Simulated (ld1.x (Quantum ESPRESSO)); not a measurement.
```
Element                 : niobium (Nb)
Generator               : ld1.x (Quantum ESPRESSO) 7.5
Type                    : PAW
Functional              : LDA (PZ)
Relativity              : non-relativistic
Frozen core             : [Kr]
Valence charge          : 5
Reference configuration : 4d4 5s0 5p0 (charge +1)
Partial waves           : 5s (bound, empty): rcutus 2.08 bohr; 5s channel at 0.25 Ry: rcutus 2.08 bohr; 5p (bound, empty): rcutus 3.75 bohr; 5p channel at 2.35 Ry: rcutus 3.75 bohr; 4d (bound): rcutus 1.75 bohr; 4d channel at 0.2 Ry: rcutus 1.75 bohr
Local potential         : all-electron potential smoothed inside 1.95 bohr (lloc = -1)
Core correction         : Bessel-smoothed model core inside 1.20 bohr
Augmentation charge     : GAUSS, radius 1.00 bohr
```

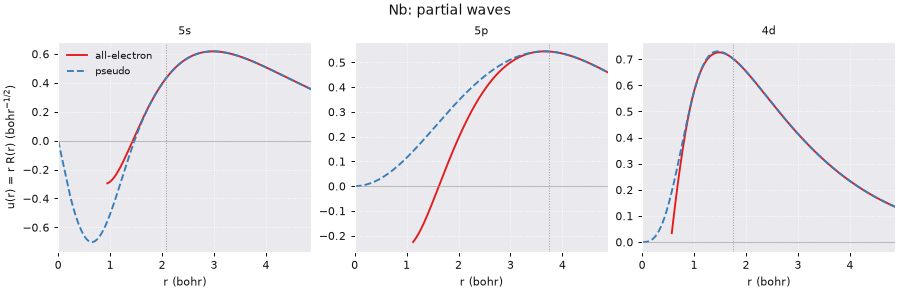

Pseudo-waves (dashed) against the all-electron radial functions (solid). Dotted lines mark the matching radii. The all-electron curves start outside the innermost oscillations, which aren't drawn.

Pseudo-waves: 5s has a node at about 1.5 bohr; 5p has no node; 4d has no node. The node in 5s is a flaw: the lowest valence state of a channel should be nodeless.

* Cutoffs needed: 30 Ry and 45 Ry (the cutoffs, on a coarse ladder, from which the occupation-weighted sum of valence levels, in a spherical-Bessel basis at the reference potential, stays within 10 and 1 mRy of its value at 400 Ry)
* Ghost test: ghost state below the valence levels: s at -66.1 eV (spherical-Bessel basis up to 400 Ry, 20 bohr box)
* Configuration tests: test run stopped at test 1 of 9 (negative rho)
* Lowest eigenvalue of the overlap operator: 0.073 (s channel)

The calculation behind this took 1.1 s (wall time) on one thread (processor not recorded).
